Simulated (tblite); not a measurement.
**Geometry relaxation, with input and output: C4H9BO3Si (part 1 of 4)**

The run: geometry relaxation of C4H9BO3Si, SMILES COB1OCOC=C1[SiH3]. Method and program: GFN2-xTB geometry optimisation, gas phase (tblite 0.8.0).

It belongs to a series of runs on one base structure; here: H on B replaced by OCH3.

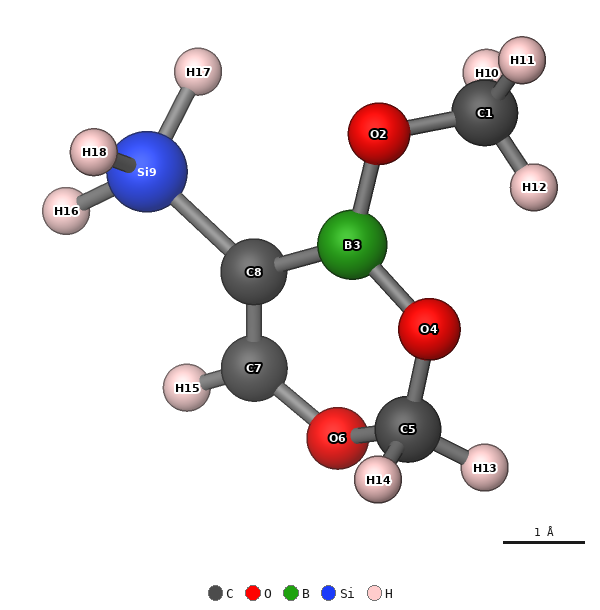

Fig. 1: The starting structure (ball-and-stick view, seen at an oblique angle; atoms are numbered from 1 in the order of the input).

**Input file**
```
{"job": {"kind": "relax", "xc": "GFN2-xTB", "basis": "xTB"}, "charge": 0, "multiplicity": 1}
C     -2.261700    -1.337100     0.324100
O     -1.026900    -1.199100     0.919000
B     -0.383400     0.029500     0.492600
O     -1.174700     1.245800     0.348200
C     -0.586100     2.320900    -0.207300
O      0.522300     2.078600    -1.027400
C      1.412800     1.036700    -0.850200
C      1.065400    -0.009800    -0.118600
Si     2.169900    -1.460100     0.174600
H     -2.146200    -2.027500    -0.535200
H     -3.007900    -1.740900     1.052700
H     -2.669300    -0.357500    -0.009900
H     -1.336300     2.847400    -0.838600
H     -0.307800     3.054700     0.580700
H      2.406800     1.018900    -1.270300
H      3.431700    -1.317400    -0.496200
H      1.428200    -2.669000    -0.180700
H      2.454600    -1.508000     1.631000
```

The first line tells a small driver script what to run in tblite; the rest is the geometry in Å.

Hardware: 1 CPU thread, shared host.

Command:
```bash
OMP_NUM_THREADS=1 python <driver script> task.json out
```

**What the program printed**
```
step      E/eV     max force
  0    -771.14652    3.168
  1    -771.51009    1.398
  2    -771.63873    0.987
  3    -771.70023    0.829
  4    -771.77843    0.627
  5    -771.81867    0.603
  6    -771.85036    0.443
  7    -771.87429    0.412
  8    -771.89910    0.377
  9    -771.91620    0.370
 10    -771.93064    0.294
 11    -771.94518    0.315
 12    -771.96224    0.400
 13    -771.98079    0.384
 14    -771.99611    0.255
 15    -772.00852    0.345
 16    -772.02153    0.335
 17    -772.03421    0.328
 18    -772.04545    0.260
 19    -772.05478    0.212
 20    -772.06279    0.242
 21    -772.07099    0.216
 22    -772.08007    0.213
 23    -772.08940    0.235
 24    -772.09876    0.283
 25    -772.10797    0.250
 26    -772.11584    0.221
 27    -772.12195    0.166
 28    -772.12641    0.161
 29    -772.12961    0.144
 30    -772.13300    0.155
 31    -772.13717    0.127
 32    -772.14212    0.112
 33    -772.14548    0.150
 34    -772.14822    0.129
 35    -772.15000    0.086
 36    -772.15133    0.082
 37    -772.15231    0.074
 38    -772.15337    0.073
 39    -772.15461    0.076
 40    -772.15587    0.071
 41    -772.15684    0.059
 42    -772.15746    0.048
 43    -772.15790    0.047
 44    -772.15831    0.051
 45    -772.15869    0.041
 46    -772.15907    0.051
 47    -772.15950    0.066
 48    -772.15998    0.056
 49    -772.16038    0.041
 50    -772.16059    0.032
 51    -772.16072    0.029
 52    -772.16087    0.037
 53    -772.16109    0.042
 54    -772.16129    0.032
 55    -772.16141    0.023
 56    -772.16149    0.019
 57    -772.16158    0.024
 58    -772.16169    0.031
 59    -772.16178    0.025
 60    -772.16186    0.024
 61    -772.16194    0.026
 62    -772.16205    0.026
 63    -772.16215    0.022
 64    -772.16222    0.020
 65    -772.16228    0.020
 66    -772.16235    0.021
 67    -772.16243    0.019
 68    -772.16249    0.014
 69    -772.16252    0.012
 70    -772.16255    0.013
 71    -772.16259    0.017
 72    -772.16265    0.022
 73    -772.16272    0.022
 74    -772.16279    0.023
 75    -772.16286    0.028
 76    -772.16296    0.031
 77    -772.16308    0.029
 78    -772.16320    0.023
 79    -772.16331    0.026
 80    -772.16341    0.025
 81    -772.16349    0.018
 82    -772.16354    0.015
 83    -772.16357    0.013
 84    -772.16359    0.013
 85    -772.16362    0.014
 86    -772.16367    0.016
 87    -772.16371    0.014
 88    -772.16374    0.011
 89    -772.16377    0.013
 90    -772.16380    0.012
 91    -772.16383    0.013
 92    -772.16386    0.013
 93    -772.16389    0.015
 94    -772.16393    0.016
 95    -772.16398    0.018
 96    -772.16406    0.023
 97    -772.16418    0.027
 98    -772.16432    0.031
 99    -772.16451    0.039
100    -772.16476    0.047
101    -772.16503    0.043
102    -772.16524    0.032
103    -772.16534    0.017
104    -772.16538    0.029
105    -772.16544    0.015
106    -772.16547    0.012
107    -772.16550    0.011
108    -772.16552    0.011
109    -772.16558    0.012
110    -772.16564    0.017
111    -772.16571    0.020
112    -772.16575    0.020
113    -772.16579    0.017
114    -772.16581    0.012
115    -772.16583    0.012
116    -772.16585    0.008
```

**Trajectory as extended XYZ (Å, eV, eV/Å), 45 of the 117 frames kept, from step=0 to step=116**
```
18
Properties=species:S:1:pos:R:3:forces:R:3 step=0 energy=-771.14652
C    -2.2617   -1.3371    0.3241   -1.8350  -0.1880   0.0240
O    -1.0269   -1.1991    0.9190    1.7110   2.5780  -0.6800
B    -0.3834    0.0295    0.4926   -1.0980  -0.3850  -0.0090
O    -1.1747    1.2458    0.3482    0.5460  -3.0160   0.7610
C    -0.5861    2.3209   -0.2073    0.3770   0.8780  -0.2920
O     0.5223    2.0786   -1.0274    1.4320   0.5280  -1.1740
C     1.4128    1.0367   -0.8502   -1.0750   0.3530   0.6760
C     1.0654   -0.0098   -0.1186   -0.9680  -0.3180   1.2710
Si    2.1699   -1.4601    0.1746   -0.2610  -0.6530   1.0220
H    -2.1462   -2.0275   -0.5352   -0.3170   0.2460   0.2760
H    -3.0079   -1.7409    1.0527    0.5520  -0.0120  -0.4180
H    -2.6693   -0.3575   -0.0099    0.1710  -0.6340  -0.0300
H    -1.3363    2.8474   -0.8386    0.2600  -0.2430  -0.0990
H    -0.3078    3.0547    0.5807    0.2510  -0.1320   0.1150
H     2.4068    1.0189   -1.2703   -0.3160   0.9760  -0.6440
H     3.4317   -1.3174   -0.4962    0.4460   0.0750  -0.4270
H     1.4282   -2.6690   -0.1807    0.1340  -0.0410  -0.1200
H     2.4546   -1.5080    1.6310   -0.0100  -0.0140  -0.2520
18
Properties=species:S:1:pos:R:3:forces:R:3 step=3 energy=-771.70023
C    -2.2958   -1.3368    0.3291    0.1080   0.0930   0.0480
O    -1.0044   -1.1189    0.8767   -0.4460  -0.4140  -0.1880
B    -0.4062    0.0237    0.4832    0.3030   0.1480  -0.1320
O    -1.1404    1.1742    0.3548    0.1060   0.6840  -0.4570
C    -0.5657    2.3181   -0.2169    0.2110  -0.1100  -0.1100
O     0.5657    2.1115   -1.0635    0.0150  -0.0940   0.3110
C     1.3843    1.0352   -0.8166   -0.1060  -0.0940   0.2770
C     1.0373   -0.0132   -0.0612    0.5220   0.3900   0.1430
Si    2.1623   -1.4777    0.2100    0.0570   0.0580  -0.0510
H    -2.1641   -2.0166   -0.5188   -0.1960  -0.0440   0.0660
H    -2.9903   -1.7508    1.0502    0.0890  -0.1850   0.2640
H    -2.6726   -0.3805   -0.0163   -0.3580   0.0330  -0.1730
H    -1.3238    2.8295   -0.8424    0.1580  -0.3140   0.0240
H    -0.2943    3.0408    0.5859    0.1450  -0.3500  -0.0460
H     2.3671    1.0710   -1.2961   -0.5560   0.4250  -0.1710
H     3.4409   -1.3153   -0.5124   -0.2290  -0.0110  -0.0180
H     1.4341   -2.6767   -0.1884    0.0800  -0.1190  -0.0810
H     2.4572   -1.5112    1.6310    0.1000  -0.0960   0.2950
18
Properties=species:S:1:pos:R:3:forces:R:3 step=5 energy=-771.81867
C    -2.3053   -1.3299    0.3334   -0.3660  -0.0580  -0.1180
O    -1.0230   -1.1080    0.8413    0.3210  -0.1880   0.0670
B    -0.3968    0.0312    0.4700   -0.0250  -0.0510   0.1710
O    -1.1163    1.1864    0.3238   -0.2910  -0.0930  -0.1920
C    -0.5397    2.3087   -0.2296   -0.0220   0.3760   0.0080
O     0.5856    2.1208   -1.0567   -0.1310  -0.1680   0.2420
C     1.3728    1.0404   -0.7913    0.0700  -0.0240   0.1120
C     1.0586    0.0005   -0.0120    0.4600   0.3800  -0.0900
Si    2.1629   -1.4811    0.2240    0.1220  -0.0600   0.0320
H    -2.1886   -2.0154   -0.5063   -0.1940  -0.1910  -0.1280
H    -2.9753   -1.7694    1.0699    0.0980   0.0130   0.1820
H    -2.7028   -0.3892   -0.0322   -0.4040   0.0770  -0.0400
H    -1.3067    2.7989   -0.8441    0.0250   0.0570  -0.1710
H    -0.2759    3.0090    0.5860    0.1760  -0.0370   0.0520
H     2.3048    1.1277   -1.3210    0.1740   0.0520  -0.2500
H     3.4276   -1.3151   -0.5216   -0.2060  -0.0110   0.0160
H     1.4434   -2.6890   -0.1981    0.1220   0.0500  -0.0010
H     2.4659   -1.5204    1.6527    0.0700  -0.1230   0.1090
18
Properties=species:S:1:pos:R:3:forces:R:3 step=8 energy=-771.89910
C    -2.3357   -1.3311    0.3256    0.1690  -0.0450   0.0250
O    -1.0168   -1.1178    0.8089   -0.1470   0.1070  -0.3300
B    -0.3856    0.0354    0.4773    0.0320   0.0500  -0.0160
O    -1.1303    1.1799    0.2790   -0.0370  -0.1710  -0.0340
C    -0.5334    2.3235   -0.2318   -0.1850  -0.2660   0.0960
O     0.5877    2.1190   -1.0363    0.0470   0.1280  -0.2030
C     1.3896    1.0549   -0.7745    0.1570   0.0370  -0.0410
C     1.1074    0.0327    0.0336   -0.1900   0.0150   0.1220
Si    2.1728   -1.4866    0.2450   -0.0580   0.0840   0.1720
H    -2.2333   -2.0344   -0.5089   -0.2060  -0.0040   0.0370
H    -2.9538   -1.7790    1.1055    0.0610   0.1100   0.0130
H    -2.7693   -0.3941   -0.0422   -0.0440  -0.2160   0.1850
H    -1.2923    2.7939   -0.8674    0.0470   0.3100  -0.0150
H    -0.2435    2.9888    0.5988   -0.0780   0.0740   0.0990
H     2.2822    1.1718   -1.3680    0.2290  -0.1440  -0.0570
H     3.3999   -1.3161   -0.5297    0.0930   0.0060  -0.0750
H     1.4650   -2.6907   -0.2045    0.0560   0.0620   0.0370
H     2.4808   -1.5437    1.6781    0.0540  -0.1340  -0.0150
18
Properties=species:S:1:pos:R:3:forces:R:3 step=11 energy=-771.94518
C    -2.3424   -1.3398    0.3224   -0.0390  -0.0420   0.0350
O    -1.0171   -1.1179    0.7561    0.1350  -0.0680  -0.1570
B    -0.3804    0.0417    0.4787   -0.0850   0.0350  -0.2190
O    -1.1487    1.1627    0.2479    0.0360   0.2270  -0.0840
C    -0.5466    2.3150   -0.2268    0.2040   0.1100  -0.1650
O     0.5899    2.1235   -1.0405    0.0160  -0.0590   0.0320
C     1.4141    1.0680   -0.7711   -0.1230   0.0000   0.0000
C     1.1222    0.0597    0.0623    0.0170   0.0390  -0.0820
Si    2.1752   -1.4763    0.2706    0.0400   0.1400  -0.0940
H    -2.2851   -2.0495   -0.5091   -0.1210  -0.0290   0.0360
H    -2.9334   -1.7703    1.1295    0.0440  -0.0300   0.0960
H    -2.8146   -0.4193   -0.0247    0.0250   0.0000   0.0590
H    -1.2762    2.8299   -0.8771    0.1100   0.0470   0.2230
H    -0.2400    2.9807    0.6136   -0.2130  -0.2170  -0.0840
H     2.3013    1.1709   -1.3955   -0.0980  -0.1520   0.2410
H     3.3916   -1.3159   -0.5397   -0.0030   0.0220   0.0520
H     1.4842   -2.6815   -0.2016   -0.0040   0.0660   0.0600
H     2.4973   -1.5754    1.6933    0.0580  -0.0880   0.0520
18
Properties=species:S:1:pos:R:3:forces:R:3 step=13 energy=-771.98079
C    -2.3467   -1.3514    0.3247   -0.1970  -0.0290   0.0060
O    -1.0090   -1.1194    0.6892    0.2270  -0.1840  -0.0020
B    -0.3844    0.0517    0.4560   -0.1210  -0.0430  -0.2110
O    -1.1583    1.1645    0.2151   -0.0650   0.1200  -0.1370
C    -0.5409    2.3112   -0.2369    0.1690   0.3240  -0.1190
O     0.5964    2.1270   -1.0484    0.0240  -0.0270   0.0340
C     1.4231    1.0778   -0.7677   -0.1460  -0.0710   0.0370
C     1.1274    0.0835    0.0816    0.0530  -0.0540  -0.1130
Si    2.1792   -1.4535    0.2871    0.1060  -0.0480  -0.0670
H    -2.3423   -2.0634   -0.5035   -0.0400  -0.1040   0.0100
H    -2.9110   -1.7647    1.1578    0.1030  -0.1300   0.1830
H    -2.8468   -0.4446   -0.0008    0.0050   0.2380  -0.0520
H    -1.2519    2.8696   -0.8634   -0.0250  -0.0350   0.0230
H    -0.2593    2.9550    0.6203    0.0520  -0.1090   0.0630
H     2.3107    1.1535   -1.3942   -0.0970  -0.0480   0.2420
H     3.3883   -1.3128   -0.5445   -0.0340   0.0700   0.1120
H     1.4998   -2.6662   -0.1926   -0.0270   0.1160   0.0700
H     2.5169   -1.6115    1.7086    0.0140   0.0150  -0.0800
18
Properties=species:S:1:pos:R:3:forces:R:3 step=16 energy=-772.02153
C    -2.3638   -1.3649    0.3297    0.0270   0.0230   0.0080
O    -0.9922   -1.1380    0.6111   -0.2640   0.0310  -0.0580
B    -0.4019    0.0555    0.4042   -0.0320  -0.1100  -0.0450
O    -1.1707    1.1772    0.1613    0.0000  -0.1460  -0.1690
C    -0.5217    2.3308   -0.2557   -0.1630  -0.0960   0.1330
O     0.6080    2.1343   -1.0582    0.0130   0.0840   0.0010
C     1.4177    1.0795   -0.7606    0.0410  -0.0210   0.0180
C     1.1257    0.0937    0.0921   -0.1810  -0.1580  -0.0090
Si    2.1926   -1.4343    0.2997   -0.0430  -0.0460   0.0340
H    -2.4082   -2.0876   -0.4909   -0.0500  -0.0220   0.0860
H    -2.8713   -1.7733    1.2068    0.1550  -0.0200   0.0210
H    -2.8723   -0.4483    0.0224    0.0980   0.0080   0.0460
H    -1.2311    2.9127   -0.8502   -0.0530   0.0790  -0.1760
H    -0.2682    2.9194    0.6394    0.2980   0.0880   0.1250
H     2.3129    1.1304   -1.3630    0.1350   0.0950   0.0230
H     3.3871   -1.2986   -0.5372    0.1080   0.1140   0.0320
H     1.5097   -2.6374   -0.1749   -0.0980  -0.0130  -0.0060
H     2.5390   -1.6449    1.7122    0.0100   0.1100  -0.0660
18
Properties=species:S:1:pos:R:3:forces:R:3 step=18 energy=-772.04545
C    -2.3766   -1.3708    0.3332    0.0720  -0.0160   0.0240
O    -0.9976   -1.1503    0.5701   -0.2200   0.0970  -0.0370
B    -0.4179    0.0464    0.3687    0.0060  -0.0210   0.0080
O    -1.1789    1.1764    0.1179    0.0080  -0.0750  -0.0830
C    -0.5198    2.3432   -0.2583   -0.0970  -0.2310   0.0700
O     0.6149    2.1422   -1.0603   -0.0090  -0.0120   0.1120
C     1.4128    1.0763   -0.7548    0.1060   0.0580  -0.0040
C     1.1119    0.0845    0.0895   -0.0990  -0.0210  -0.0890
Si    2.1986   -1.4297    0.3045   -0.1010   0.0530  -0.0570
H    -2.4447   -2.1040   -0.4773   -0.1000   0.0370   0.0730
H    -2.8364   -1.7824    1.2367    0.0440   0.0740  -0.0690
H    -2.8748   -0.4422    0.0364    0.0250  -0.1560   0.0970
H    -1.2255    2.9385   -0.8557    0.1200   0.0250   0.0290
H    -0.2477    2.9052    0.6590    0.1170  -0.0380  -0.1130
H     2.3228    1.1244   -1.3362    0.1040   0.1300   0.0060
H     3.3948   -1.2798   -0.5267    0.1000   0.0990   0.0170
H     1.5044   -2.6212   -0.1646   -0.1120  -0.1200  -0.0590
H     2.5508   -1.6505    1.7063    0.0340   0.1160   0.0730
18
Properties=species:S:1:pos:R:3:forces:R:3 step=21 energy=-772.07099
C    -2.3920   -1.3839    0.3401   -0.0580  -0.0280   0.0220
O    -1.0156   -1.1558    0.5014    0.1690  -0.0890   0.0710
B    -0.4364    0.0384    0.3230   -0.0100   0.0210  -0.0530
O    -1.1940    1.1660    0.0502   -0.0750   0.0480   0.0710
C    -0.5203    2.3354   -0.2599    0.1440   0.0370  -0.0910
O     0.6272    2.1496   -1.0518    0.0560  -0.0380  -0.0220
C     1.4223    1.0835   -0.7442    0.0480   0.0340   0.0030
C     1.0955    0.0833    0.0828    0.1030   0.0120  -0.1360
Si    2.1971   -1.4177    0.3096    0.0030  -0.0810  -0.0570
H    -2.5179   -2.1242   -0.4531   -0.0510  -0.0170   0.0000
H    -2.7871   -1.7839    1.2744   -0.0980   0.0190   0.0260
H    -2.8959   -0.4590    0.0680   -0.1680   0.0080   0.0310
H    -1.1942    2.9763   -0.8527    0.1090  -0.0790   0.1380
H    -0.2170    2.8712    0.6682   -0.1140  -0.1640  -0.0820
H     2.3447    1.1367   -1.3088    0.0460   0.1260   0.0660
H     3.4086   -1.2456   -0.5126   -0.0640   0.0510   0.0900
H     1.4929   -2.6124   -0.1584   -0.0030  -0.0160  -0.0230
H     2.5733   -1.6516    1.7120   -0.0390   0.1560  -0.0530
```

Timing: the GFN2-xTB geometry optimisation behind this (18 atoms in its input) took 1.4 s of wall time on one thread of Arm Neoverse N1, with a peak memory of 0.18 GiB. The machine was shared with other jobs.
